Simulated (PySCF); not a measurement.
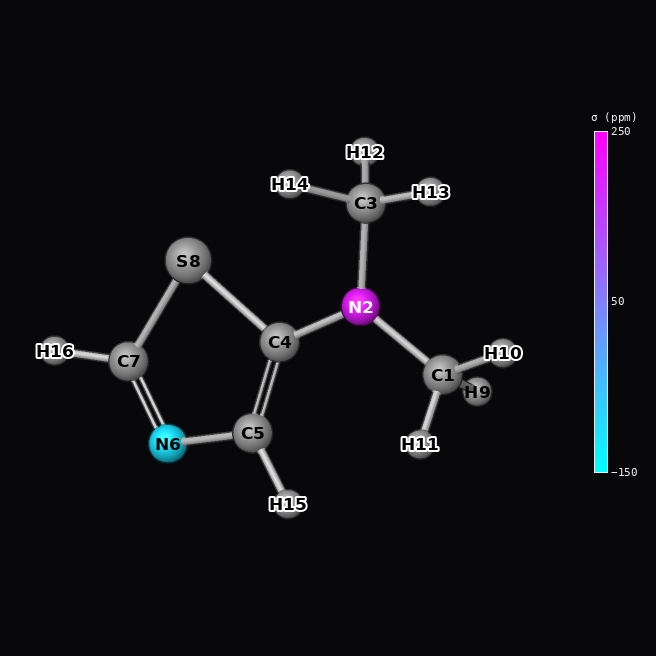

Atoms are coloured by their isotropic NMR shieldings (N only, the others grey). Geometry: a frame of a GFN2-xTB molecular-dynamics simulation, not a minimum. Level of theory: GIAO PBE0/pcSseg-1 NMR shielding, non-relativistic, gas phase (PySCF 2.14.0).

Give the isotropic NMR shieldings of the N atoms atom by atom.

```json
{"atom": "N2", "σ (ppm)": "207.7"}
{"atom": "N6", "σ (ppm)": "−105.5"}
```

Run time: the PBE0/pcSseg-1 NMR shielding run behind this (16 atoms in its input) took 65 s of wall time on one thread (processor not recorded).
